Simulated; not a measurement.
## Mg on V(100): change of the work function

Aim: the work function of V(100) at several coverages of Mg (hollow site), and the dipole that each adsorbate carries.

Method: plane-wave DFT, LDA, built-in PAW.

### 1. The structure

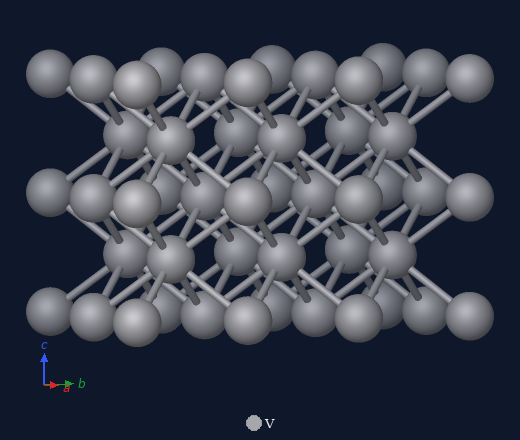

Start, viewed from the side, with the c axis up; vanadium grey. 2×3×1 cells are drawn. Some periodic images of atoms are drawn too.

The cell holds 5 atoms: 5 V. Cell: a = 3.020 Å, b = 3.020 Å, c = 24.040 Å, α = 90.0°, β = 90.0°, γ = 90.0°. Vacuum lies along c.

### 2. The clean slab

The bare slab comes first, as the zero from which every change is counted. The two lowest layers are held at bulk places and the upper ones relax. The dipole correction removes the false field that a one-sided slab makes across the periodic vacuum, so each face gets a flat vacuum level of its own.

The input, input.yaml:

```yaml
crystal:
  lattice:
    - [3.02, 0.0, 0.0]
    - [0.0, 3.02, 0.0]
    - [0.0, 0.0, 24.04]
  atoms:
    - { symbol: V, position: [0.0, 0.0, 0.3743760399] }
    - { symbol: V, position: [0.5, 0.5, 0.43718802] }
    - { symbol: V, position: [0.0, 0.0, 0.5] }
    - { symbol: V, position: [0.5, 0.5, 0.56281198] }
    - { symbol: V, position: [0.0, 0.0, 0.6256239601] }
kpoints:
  mp_grid: { grid: [10, 10, 1] }
hamiltonian:
  xc: lda
scf:
  occupations: { method: fermi_dirac, width: 0.1 }
  convergence: { dr2_threshold: 1.0e-08 }
efield:
  axis: 3
  dipole_correction: true
  ramp_position: 0.97
  ramp_width: 0.06
relax:
  f_tol: 0.02
  max_steps: 60
  constraints: [{ sites: [0, 1] }]
output:
  write_potential: true
  write_density: true
  volumetric_format: npy
```

Command:

```console
$ dft run input.yaml --threads 4 --pin off --max-ram 12288MiB --backend cpu --events-out ev --progress --plain --runs-dir out
```

Numbers of over 12 decimals in the logs are rounded to 6 here.

What it wrote:

```text
Engine: dft, aarch64-unknown-linux-gnu
Pseudopotentials: kind: paw
Pseudopotential: V, paw, valence charge 13, recommended cutoff 420 eV (normal), V.paw
Functional definition: SPW92
  exchange = slater_x
  correlation = pw_c
Crystal: 5 atoms, lattice volume = 219.254 Å³
Basis set: ecut = 420 eV, 4241 PW (Γ)
Bands: 39, of which v1, the nominal top of the filled ones, is band 33 counted from 1 (32 counted from 0)
Symmetry: 8 space group operations
k-points: 21 of 100
Non-local potential: V, projectors of the file, l = 0: 3, l = 1: 2, l = 2: 3, l = 3: 1
PAW form: soft (Blöchl's): semilocal exchange-correlation on the pseudo side does not see the compensation charge
PAW frozen core: V, regenerated for the run's functional, and the local potential with it (the file was generated under x = pbe(κ = 0.804, μ = 0.219515), c = pbe(β = 0.066725))
PAW one-centre angular grid: V, 590 points (default); XC on 64 Gauss nodes
Initial density: superposition of atomic densities (neutral atoms: chi_scale 0, normalization atom), corrected by the library's trained network
Initial wavefunctions: pseudopotential atomic-orbital guess
Functional: x = slater, c = lda
SCF iter   1: F=—  HF=-14298.400288 eV  |F-HF|=—  |Δ(HF+E_count)|=         —  Δρ=7.55e-3  dr2=9.99e-2  ethr=1.77e-3  p=0.000 e·Å  D=2.72e-13 V/Å  ΔV_dip=-0.00 eV  dr2_dipole=5.05e-7  V_vac-E_F(+/−)=4.17/4.17 eV  ⟨swp⟩=8.0  Hψ=3504  notcnv=0
efield: sawtooth ramp at fractional position 0.9700 (set: `efield.ramp_position`, or a place that a band, a saddle search or an elastic batch's reference lends), width 0.0600; the density the first Hamiltonian is built on has a dipole p = 0.000 e·Å; the dipole correction subtracts the counter field D = 2.72e-13 V/Å, which shifts the + side's vacuum level by -0.00 eV against the − side's; the planar-averaged density in the ramp window peaks in size at 2.6e-5 e/Å³
preconditioner: auto → LDOS  [metal: Δε(μ)=0.021 eV  Ē_g=2.384 eV  σ=0.100 eV  W_gap=0.05  n_scr=44 (ndim 8)  ℏωp=12.5 eV  f_vac=0.599  D(μ)=7.88/eV (n_scr^D=62)  β→1.0]
SCF iter   2: F=—  HF=-14298.395450 eV  |F-HF|=—  |Δ(HF+E_count)|=   4.84e-3  Δρ=5.22e-3  dr2=4.99e-2  ethr=1.54e-4  p=-0.000 e·Å  D=-2.42e-5 V/Å  ΔV_dip=0.00 eV  dr2_dipole=6.06e-7  V_vac-E_F(+/−)=4.06/4.06 eV  ⟨swp⟩=3.6  Hψ=2210  notcnv=0
SCF iter   3: F=—  HF=-14298.385126 eV  |F-HF|=—  |Δ(HF+E_count)|=   1.03e-2  Δρ=1.72e-3  dr2=8.14e-3  ethr=7.67e-5  p=-0.000 e·Å  D=-8.87e-6 V/Å  ΔV_dip=0.00 eV  dr2_dipole=6.01e-8  V_vac-E_F(+/−)=4.06/4.06 eV  ⟨swp⟩=3.0  Hψ=1662  notcnv=0
SCF iter   4: F=—  HF=-14298.384462 eV  |F-HF|=—  |Δ(HF+E_count)|=   6.64e-4  Δρ=3.87e-4  dr2=4.12e-4  ethr=1.25e-5  p=-0.000 e·Å  D=-5.02e-6 V/Å  ΔV_dip=0.00 eV  dr2_dipole=1.28e-9  V_vac-E_F(+/−)=4.06/4.06 eV  ⟨swp⟩=2.0  Hψ=1048  notcnv=0
SCF iter   5: F=—  HF=-14298.384459 eV  |F-HF|=—  |Δ(HF+E_count)|=   3.56e-6  Δρ=1.97e-4  dr2=1.05e-4  ethr=6.34e-7  p=-0.000 e·Å  D=-2.90e-6 V/Å  ΔV_dip=0.00 eV  dr2_dipole=7.37e-13  V_vac-E_F(+/−)=4.07/4.07 eV  ⟨swp⟩=2.6  Hψ=1191  notcnv=0
SCF iter   6: F=—  HF=-14298.384456 eV  |F-HF|=—  |Δ(HF+E_count)|=   2.99e-6  Δρ=8.77e-5  dr2=2.86e-5  ethr=1.61e-7  p=-0.000 e·Å  D=-1.81e-6 V/Å  ΔV_dip=0.00 eV  dr2_dipole=3.05e-11  V_vac-E_F(+/−)=4.07/4.07 eV  ⟨swp⟩=3.1  Hψ=1308  notcnv=0
SCF iter   7: F=—  HF=-14298.384471 eV  |F-HF|=—  |Δ(HF+E_count)|=   1.47e-5  Δρ=2.90e-5  dr2=3.29e-6  ethr=4.41e-8  p=-0.000 e·Å  D=-9.06e-7 V/Å  ΔV_dip=0.00 eV  dr2_dipole=3.44e-11  V_vac-E_F(+/−)=4.08/4.08 eV  ⟨swp⟩=2.0  Hψ=1026  notcnv=0
SCF iter   8: F=—  HF=-14298.384615 eV  |F-HF|=—  |Δ(HF+E_count)|=   1.45e-4  Δρ=7.85e-6  dr2=3.25e-7  ethr=5.06e-9  p=-0.000 e·Å  D=-3.83e-7 V/Å  ΔV_dip=0.00 eV  dr2_dipole=1.78e-13  V_vac-E_F(+/−)=4.08/4.08 eV  ⟨swp⟩=2.4  Hψ=1179  notcnv=0
SCF iter   9: F=—  HF=-14298.384616 eV  |F-HF|=—  |Δ(HF+E_count)|=   1.28e-7  Δρ=3.16e-6  dr2=4.92e-8  ethr=5.00e-10  p=-0.000 e·Å  D=-6.82e-8 V/Å  ΔV_dip=0.00 eV  dr2_dipole=3.24e-14  V_vac-E_F(+/−)=4.08/4.08 eV  ⟨swp⟩=2.4  Hψ=1178  notcnv=0
SCF iter  10: F=-14298.384616 eV  HF=-14298.384616 eV  |F-HF|=1.18e-9  |Δ(HF+E_count)|=   3.36e-9  Δρ=1.09e-6  dr2=2.79e-9  ethr=1.54e-11  p=-0.000 e·Å  D=-3.06e-8 V/Å  ΔV_dip=0.00 eV  dr2_dipole=1.12e-12  V_vac-E_F(+/−)=4.08/4.08 eV  ⟨swp⟩=10.2  Hψ=5558  notcnv=0
SCF 1 converged in 10 iterations: F = -14298.384616 eV  dr2 = 2.79e-9
  greatest PAW one-centre occupation: 1.000 electrons in one spin orbital (limit 2), on the V atom at site 3 (counted from 0), in its partial waves of l = 0
relax step   1: F+E_penalty+E_count = -14298.38461555 eV  Δ(F+E_penalty+E_count) = +0.000e0 eV  max|allowed force component| = 1.865e0 eV/Å  Δτ_max = 0.0000 Å  (10 SCF iters, accepted)
Initial density: handed on by an earlier stage of this run
Initial wavefunctions: those handed on with the density
SCF iter   1: F=—  HF=-14298.848806 eV  |F-HF|=—  |Δ(HF+E_count)|=         —  Δρ=2.39e-2  dr2=3.51e0  ethr=3.10e-3  p=-0.000 e·Å  D=-2.26e-7 V/Å  ΔV_dip=0.00 eV  dr2_dipole=1.67e-4  V_vac-E_F(+/−)=4.15/4.15 eV  ⟨swp⟩=4.0  Hψ=2033  notcnv=0
efield: sawtooth ramp at fractional position 0.9700 (set: `efield.ramp_position`, or a place that a band, a saddle search or an elastic batch's reference lends), width 0.0600; the density the first Hamiltonian is built on has a dipole p = -0.000 e·Å; the dipole correction subtracts the counter field D = -2.26e-7 V/Å, which shifts the + side's vacuum level by +0.00 eV against the − side's; the planar-averaged density in the ramp window peaks in size at 4.2e-6 e/Å³
preconditioner: auto → LDOS  [metal: Δε(μ)=0.050 eV  Ē_g=2.532 eV  σ=0.100 eV  W_gap=0.12  n_scr=44 (ndim 8)  ℏωp=12.5 eV  f_vac=0.607  D(μ)=6.39/eV (n_scr^D=44)  β→1.0]
SCF iter   2: F=—  HF=-14298.835391 eV  |F-HF|=—  |Δ(HF+E_count)|=   1.34e-2  Δρ=2.58e-2  dr2=4.26e0  ethr=3.10e-3  p=0.027 e·Å  D=2.23e-2 V/Å  ΔV_dip=-0.54 eV  dr2_dipole=6.04e-1  V_vac-E_F(+/−)=3.57/4.11 eV  ⟨swp⟩=2.5  Hψ=1367  notcnv=0
SCF iter   3: F=—  HF=-14298.673116 eV  |F-HF|=—  |Δ(HF+E_count)|=   1.62e-1  Δρ=2.44e-3  dr2=5.04e-2  ethr=3.10e-3  p=0.010 e·Å  D=8.37e-3 V/Å  ΔV_dip=-0.20 eV  dr2_dipole=1.79e-2  V_vac-E_F(+/−)=3.90/4.10 eV  ⟨swp⟩=2.0  Hψ=1116  notcnv=0
SCF iter   4: F=—  HF=-14298.671445 eV  |F-HF|=—  |Δ(HF+E_count)|=   1.67e-3  Δρ=2.08e-3  dr2=2.57e-2  ethr=7.75e-5  p=0.007 e·Å  D=5.66e-3 V/Å  ΔV_dip=-0.14 eV  dr2_dipole=7.05e-3  V_vac-E_F(+/−)=3.96/4.09 eV  ⟨swp⟩=2.2  Hψ=1225  notcnv=0
[...]
SCF iter  10: F=—  HF=-14298.802124 eV  |F-HF|=—  |Δ(HF+E_count)|=   1.46e-4  Δρ=2.91e-6  dr2=6.38e-8  ethr=3.84e-9  p=0.005 e·Å  D=3.86e-3 V/Å  ΔV_dip=-0.09 eV  dr2_dipole=7.83e-9  V_vac-E_F(+/−)=3.98/4.07 eV  ⟨swp⟩=2.0  Hψ=1060  notcnv=0
SCF iter  11: F=-14298.802124 eV  HF=-14298.802124 eV  |F-HF|=5.17e-9  |Δ(HF+E_count)|=   1.23e-8  Δρ=6.11e-7  dr2=1.02e-9  ethr=1.54e-11  p=0.005 e·Å  D=3.84e-3 V/Å  ΔV_dip=-0.09 eV  dr2_dipole=2.42e-10  V_vac-E_F(+/−)=3.98/4.07 eV  ⟨swp⟩=10.3  Hψ=5750  notcnv=0
SCF 3 converged in 11 iterations: F = -14298.802124 eV  dr2 = 1.02e-9
relax step   3: F+E_penalty+E_count = -14298.80212390 eV  Δ(F+E_penalty+E_count) = -1.319e-1 eV  max|allowed force component| = 2.074e-1 eV/Å  Δτ_max = 0.1946 Å  (11 SCF iters, accepted)
[...]
relax step   4: F+E_penalty+E_count = -14298.81873084 eV  Δ(F+E_penalty+E_count) = -1.661e-2 eV  max|allowed force component| = 2.625e-1 eV/Å  Δτ_max = 0.1239 Å  (11 SCF iters, accepted)
iter 1 solved again at ethr=1.98e-3 eV; its pass at ethr=3.10e-3 eV (dr2=1.29e0 eV) is discarded
SCF iter   1: F=—  HF=-14298.851213 eV  |F-HF|=—  |Δ(HF+E_count)|=         —  Δρ=9.65e-3  dr2=1.31e0  ethr=1.98e-3  p=0.004 e·Å  D=3.17e-3 V/Å  ΔV_dip=-0.08 eV  dr2_dipole=2.24e-1  V_vac-E_F(+/−)=3.99/4.07 eV  ⟨swp⟩=1.0  Hψ=2594  notcnv=0
efield: sawtooth ramp at fractional position 0.9700 (set: `efield.ramp_position`, or a place that a band, a saddle search or an elastic batch's reference lends), width 0.0600; the density the first Hamiltonian is built on has a dipole p = 0.004 e·Å; the dipole correction subtracts the counter field D = 3.17e-3 V/Å, which shifts the + side's vacuum level by -0.08 eV against the − side's; the planar-averaged density in the ramp window peaks in size at 2.2e-6 e/Å³
preconditioner: auto → LDOS  [metal: Δε(μ)=0.020 eV  Ē_g=2.545 eV  σ=0.100 eV  W_gap=0.05  n_scr=44 (ndim 8)  ℏωp=12.5 eV  f_vac=0.616  D(μ)=6.54/eV (n_scr^D=44)  β→1.0]
SCF iter   2: F=—  HF=-14298.837975 eV  |F-HF|=—  |Δ(HF+E_count)|=   1.32e-2  Δρ=7.13e-3  dr2=4.20e-1  ethr=1.98e-3  p=-0.000 e·Å  D=-2.45e-4 V/Å  ΔV_dip=0.01 eV  dr2_dipole=7.76e-3  V_vac-E_F(+/−)=4.08/4.08 eV  ⟨swp⟩=2.0  Hψ=964  notcnv=0
SCF iter   3: F=—  HF=-14298.824763 eV  |F-HF|=—  |Δ(HF+E_count)|=   1.32e-2  Δρ=9.61e-4  dr2=6.66e-3  ethr=6.46e-4  p=0.002 e·Å  D=1.88e-3 V/Å  ΔV_dip=-0.05 eV  dr2_dipole=1.59e-3  V_vac-E_F(+/−)=4.02/4.07 eV  ⟨swp⟩=2.0  Hψ=1081  notcnv=0
SCF iter   4: F=—  HF=-14298.823746 eV  |F-HF|=—  |Δ(HF+E_count)|=   1.02e-3  Δρ=5.05e-4  dr2=1.27e-3  ethr=1.03e-5  p=0.003 e·Å  D=2.30e-3 V/Å  ΔV_dip=-0.06 eV  dr2_dipole=2.63e-5  V_vac-E_F(+/−)=4.01/4.07 eV  ⟨swp⟩=2.6  Hψ=1118  notcnv=0
SCF iter   5: F=—  HF=-14298.823696 eV  |F-HF|=—  |Δ(HF+E_count)|=   5.00e-5  Δρ=8.48e-5  dr2=6.93e-5  ethr=1.96e-6  p=0.003 e·Å  D=2.68e-3 V/Å  ΔV_dip=-0.06 eV  dr2_dipole=3.32e-7  V_vac-E_F(+/−)=4.00/4.07 eV  ⟨swp⟩=2.0  Hψ=1095  notcnv=0
SCF iter   6: F=—  HF=-14298.823710 eV  |F-HF|=—  |Δ(HF+E_count)|=   1.33e-5  Δρ=5.57e-5  dr2=1.35e-5  ethr=1.07e-7  p=0.004 e·Å  D=2.94e-3 V/Å  ΔV_dip=-0.07 eV  dr2_dipole=3.68e-7  V_vac-E_F(+/−)=4.00/4.07 eV  ⟨swp⟩=2.0  Hψ=1101  notcnv=0
SCF iter   7: F=—  HF=-14298.823710 eV  |F-HF|=—  |Δ(HF+E_count)|=   4.30e-7  Δρ=1.28e-5  dr2=9.58e-7  ethr=2.08e-8  p=0.004 e·Å  D=3.10e-3 V/Å  ΔV_dip=-0.07 eV  dr2_dipole=2.17e-7  V_vac-E_F(+/−)=3.99/4.07 eV  ⟨swp⟩=2.0  Hψ=1071  notcnv=0
SCF iter   8: F=—  HF=-14298.823842 eV  |F-HF|=—  |Δ(HF+E_count)|=   1.33e-4  Δρ=3.45e-6  dr2=4.19e-8  ethr=1.47e-9  p=0.004 e·Å  D=3.15e-3 V/Å  ΔV_dip=-0.08 eV  dr2_dipole=1.00e-8  V_vac-E_F(+/−)=3.99/4.07 eV  ⟨swp⟩=2.1  Hψ=1155  notcnv=0
SCF iter   9: F=—  HF=-14298.823843 eV  |F-HF|=—  |Δ(HF+E_count)|=   2.22e-7  Δρ=2.04e-6  dr2=1.23e-8  ethr=1.54e-11  p=0.004 e·Å  D=3.18e-3 V/Å  ΔV_dip=-0.08 eV  dr2_dipole=9.40e-11  V_vac-E_F(+/−)=3.99/4.07 eV  ⟨swp⟩=10.4  Hψ=5707  notcnv=0
SCF iter  10: F=-14298.823843 eV  HF=-14298.823843 eV  |F-HF|=6.42e-9  |Δ(HF+E_count)|=   2.58e-8  Δρ=7.07e-7  dr2=2.25e-9  ethr=1.54e-11  p=0.004 e·Å  D=3.18e-3 V/Å  ΔV_dip=-0.08 eV  dr2_dipole=5.65e-12  V_vac-E_F(+/−)=3.99/4.07 eV  ⟨swp⟩=8.8  Hψ=4570  notcnv=0
SCF 5 converged in 10 iterations: F = -14298.823843 eV  dr2 = 2.25e-9
relax step   5: F+E_penalty+E_count = -14298.82384275 eV  Δ(F+E_penalty+E_count) = -5.112e-3 eV  max|allowed force component| = 1.680e-2 eV/Å  Δτ_max = 0.0410 Å  (10 SCF iters, accepted)
NSCF: frozen V_eff on 21 k-points
the band table was solved once a step of the walk had ended and its energy, with any forces and stress, was formed, with the checks that follow a solve (3746 applications of the Hamiltonian). They found nothing against the state; the energy, forces and stress were not computed again (output.eigenvalues in the input reference)
WARN: The output density's exchange-correlation potential varies sharply where the density is thin. Do not read a vacuum level from v_tot or v_xc, or from such a field of the output density. On a cell that repeats whose density bears no net charge and no dipole along the vacuum's axis use v_es (v_loc + v_h of the components); under efield.dipole_correction with no amplitude use v_es + v_field, which holds any externa [...]
SCF converged after 10 iterations
Free energy (F): -14298.823843 eV
Harris-Foulkes:  -14298.823843 eV  (|F-HF|=6.42e-9)
Internal energy: -14298.607520 eV  (E = F + TS)
E sigma→0 (E₀):  -14298.715682 eV
Entropy (-TS):   -0.216322 eV (-43.264 meV/atom)
Fermi energy:    2.367727 eV
Dipole field:    D = 0.003180 V/Å  (p = 0.003854 e·Å, saw-weighted, corrected)
Work function:   Φ+ = 3.9924 eV   Φ− = 4.0688 eV
Levels:          The Fermi level and band energies are counted from a zero that moves with the ramp; work functions are not
--- Per-component energies (eV) ---
  E_band       = -1639.327581
  E_kinetic    = 1676.967964
  E_local      = -89448.135123  (includes V_loc(G=0)·N_el)
  E_nonlocal   = -198.924030
  E_hartree    = 44072.861419
  E_xc         = -642.537863
  E_vxc        = -818.999798  (∫ρ·V_xc dr)
  E_paw        = -5309.893310  (= ΣΔE_a)
  E_vpaw       = -996.000637  (= ΣTr[D̂ρ^β])
  E_aug_tail   = 0.001250  (compensation charges beyond the density's cutoff)
  E_efield     = 0.000006  (sawtooth field / dipole correction)
  E_vefield    = 0.032443  (∫n·V_field dr)
  E_ewald      = 35549.321417
  E_core_change = 1.730749  (= ΣΔE_core)
  E_smearing   = -0.216322  (= −TS)
  E_closure    = -0.000000  (closes the sum)
  Σ components = -14298.823843   (vs F -14298.823843, Δ=0.00e0)
--- Forces (eV/Å), atoms counted from 1 ---
  atom   1  V      0.00000000    -0.00000000     1.77006425
  atom   2  V     -0.00000000    -0.00000000    -1.77640668
  atom   3  V     -0.00000000    -0.00000000    -0.00542625
  atom   4  V     -0.00000000    -0.00000000    -0.00497268
  atom   5  V      0.00000000    -0.00000000     0.01680010
  max |Σ_I F_I| component: 5.87e-5 eV/Å
--- Band table (eV; the first three rows and the last of 21) ---
  k-point 0: bands = [... 29 lower, 2.3918, 2.5178, 2.6175, 2.6175, 2.7730, 2.7730, 2.9411, 3.0079, ... 2 higher]
  k-point 1: bands = [... 29 lower, 2.2163, 2.2999, 2.4122, 2.6455, 2.7287, 2.8267, 2.9112, 3.1757, ... 2 higher]
  k-point 2: bands = [... 29 lower, 1.8788, 1.9548, 2.2706, 2.3758, 2.7197, 2.8463, 3.1594, 3.4343, ... 2 higher]
  k-point 20: bands = [... 29 lower, 1.5926, 1.5926, 2.0833, 2.0833, 3.8027, 3.9236, 4.0724, 4.0724, ... 2 higher]
--- Relaxed structure (5 steps of the walk, 5 accepted, 0 SCFs on fresh bases) ---
  F+E_penalty+E_count = -14298.82384275 eV   max|allowed force component| = 1.680e-2 eV/Å
  atoms:
    - { symbol: V, position: [0.0, 0.0, 0.3743760399] }
    - { symbol: V, position: [0.500000, 0.500000, 0.437188] }
    - { symbol: V, position: [-8.786388474442343e-18, 0.0, 0.494319] }
    - { symbol: V, position: [0.500000, 0.500000, 0.556185] }
    - { symbol: V, position: [-3.142760872890399e-17, 0.0, 0.605303] }
```

The job ended after 20 s (4 threads of Arm Neoverse V2, shared host; peak memory 0.56 GiB).

This run has no spin polarisation, although V can carry a moment.

Relaxation path:

| step | energy less that of the first step (eV) | largest force component (eV/Å) |
| --- | --- | --- |
| 1 | 0.0000 | 1.8650 |
| 2 | -0.2856 | 1.0967 |
| 3 | -0.4175 | 0.2074 |
| 4 | -0.4341 | 0.2625 |
| 5 | -0.4392 | 0.0168 |

The run keeps the 8 symmetry operations that it works with, so distortions that break them were not tested.

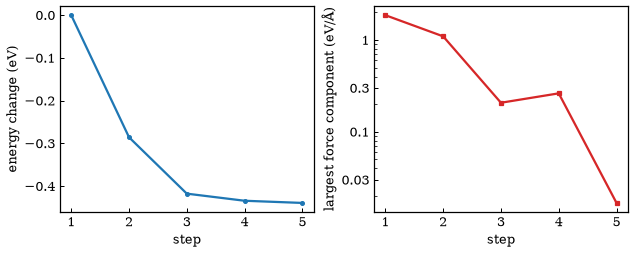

Energy and largest force along the relaxation.

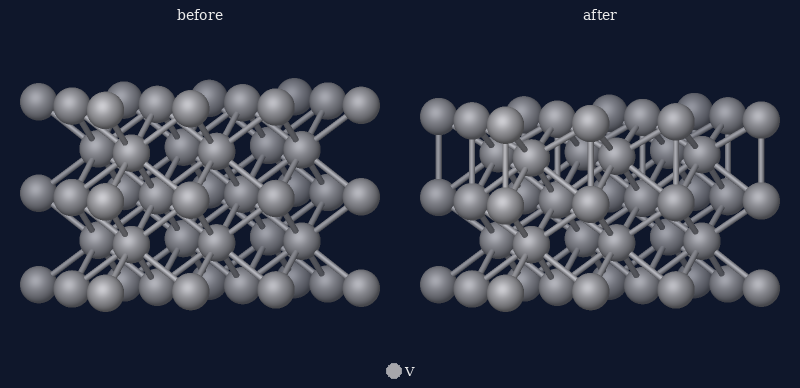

The structure before and after the relaxation, drawn at the same scale.

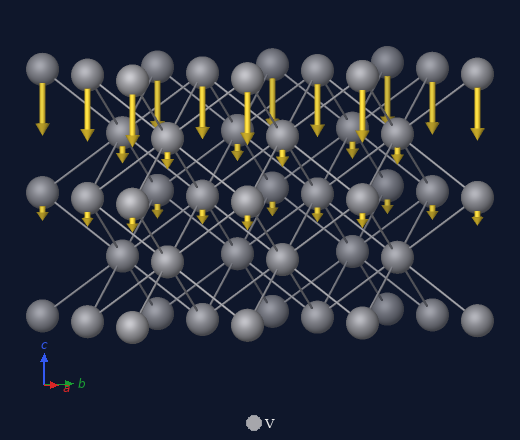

Displacements in the relaxation, exaggerated; the longest in the cell stands for 0.49 Å. 2×3×1 cells are drawn. Some periodic images of atoms are drawn too.

The atoms that moved most (Å):

| atom | dx | dy | dz | length |
| --- | --- | --- | --- | --- |
| V5 | 0.000 | 0.000 | -0.489 | 0.489 |
| V4 | 0.000 | 0.000 | -0.159 | 0.159 |
| V3 | 0.000 | 0.000 | -0.137 | 0.137 |

Final coordinates:

```cif
data_structure
_symmetry_space_group_name_H-M 'P 1'
_symmetry_Int_Tables_number 1
_cell_length_a 3.0200
_cell_length_b 3.0200
_cell_length_c 24.0400
_cell_angle_alpha 90.000
_cell_angle_beta 90.000
_cell_angle_gamma 90.000
_cell_volume 219.25
loop_
_atom_site_label
_atom_site_type_symbol
_atom_site_fract_x
_atom_site_fract_y
_atom_site_fract_z
_atom_site_occupancy
V1 V 0.00000 0.00000 0.37438 1
V2 V 0.50000 0.50000 0.43719 1
V3 V 0.00000 0.00000 0.49432 1
V4 V 0.50000 0.50000 0.55618 1
V5 V 0.00000 0.00000 0.60530 1
```

This step gave:

- energy at zero smearing: -14298.7157 eV
- work function, upper face: 3.992 eV
- work function, lower face: 4.069 eV
- dipole along the normal: 0.003854 e·Å
- step between the vacuum levels: -0.07646 eV

Running mean over 1.51 Å of the planar mean; the ramp of the sawtooth is left out. Table of electron's electrostatic potential energy less the Fermi level by z:

| z (Å) | electron's electrostatic potential energy less the Fermi level (eV) |
| --- | --- |
| 4 | 4.07 |
| 6 | 3.99 |
| 8 | -1.00 |
| 10 | -7.66 |
| 12 | -8.11 |
| 14 | -9.93 |
| 16 | 1.99 |
| 18 | 3.97 |
| 20 | 3.99 |

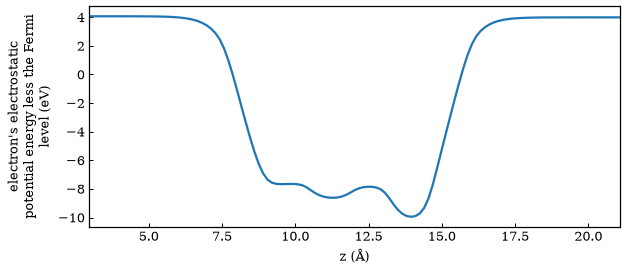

Electron's electrostatic potential energy less the Fermi level, plotted against z.

The relaxation took 5 steps and lowered the energy by 0.44 eV; the largest force on the free atoms ends at 0.017 eV/Å.

The work function of the upper face is 3.99 eV.

[end of part 1 of 5]

[Logs are printed without paths, hosts, clocks, repeated set-up lines and the standing remarks that a program may print on its own settings, such as how far it seeks lower states.]

[Hosts, paths, dates, database ids (printed as entryN), source tags and the programs' standing remarks are cut or masked in the printed files.]

[Maps of the electrostatic potential energy from the program leave out the sawtooth potential of an applied field or a dipole correction, so their vacuum need not be flat; planar profiles and work functions include it.]
